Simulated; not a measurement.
CH6BNSi···H2

```json
{"atom": "B", "x (Å)": "-0.6700", "y (Å)": "0.1171", "z (Å)": "-0.0538"}
{"atom": "Si", "x (Å)": "0.3544", "y (Å)": "-0.3168", "z (Å)": "1.5732"}
{"atom": "N", "x (Å)": "-1.3117", "y (Å)": "0.3895", "z (Å)": "-1.0768"}
{"atom": "C", "x (Å)": "-2.0373", "y (Å)": "0.6975", "z (Å)": "-2.2339"}
{"atom": "H", "x (Å)": "3.9687", "y (Å)": "-0.9069", "z (Å)": "1.5305"}
{"atom": "H", "x (Å)": "-0.5530", "y (Å)": "-0.3737", "z (Å)": "2.7481"}
{"atom": "H", "x (Å)": "4.5607", "y (Å)": "-1.0463", "z (Å)": "1.9627"}
{"atom": "H", "x (Å)": "1.3901", "y (Å)": "0.7211", "z (Å)": "1.8137"}
{"atom": "H", "x (Å)": "1.0231", "y (Å)": "-1.6343", "z (Å)": "1.4163"}
{"atom": "H", "x (Å)": "-1.9304", "y (Å)": "-0.0891", "z (Å)": "-2.9876"}
{"atom": "H", "x (Å)": "-1.6907", "y (Å)": "1.6358", "z (Å)": "-2.6788"}
{"atom": "H", "x (Å)": "-3.1040", "y (Å)": "0.8063", "z (Å)": "-2.0134"}
```

The product side of a reaction path; geometry: PBE0-D4/def2-TZVP.

Level of theory: RKS PBE0-D4/def2-TZVPP.

What can the converged electron density and electron localisation function tell about the bonding?

Answer. Si2···H5 (3.66 Å): the density falls to about 0.01 e/Å³ on the way; the ELF dips to about 0 between them: a non-bonded, intermolecular contact.
B–N (1.24 Å): the density is about 2.5 e/Å³ at the midpoint; the ELF peaks at about 0.85 between the atoms; a short, strongly polar bond.
C–N (1.40 Å): ρ is about 2.1 e/Å³ halfway; the ELF peaks at about 0.95 between the atoms: a covalent bond.
Si–B (1.97 Å): the density is about 0.81 e/Å³ at the midpoint; the ELF peaks at about 1 between the atoms (localised, covalent bonding).

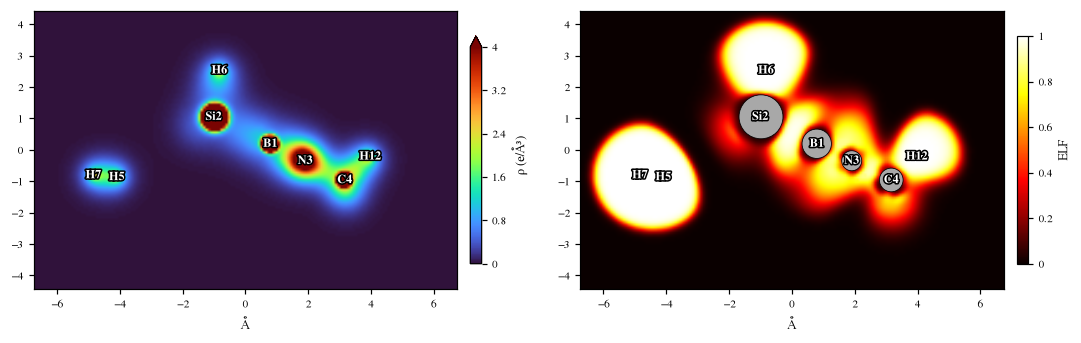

Computed electron density and electron localisation function on the plane of atoms B1, Si2 and H6, in this order. Grey discs cover the atomic cores in the ELF map. 

Cost: the PBE0-D4/def2-TZVPP run behind this (12 atoms in its input) needed 4.7 s of wall time on 4 threads of AMD EPYC. The command was `dft run in.yaml --threads 4 --pin off --events-out ev --progress --plain --max-ram 9574MiB`. The host was shared, so the time is rough. The program was a development build.
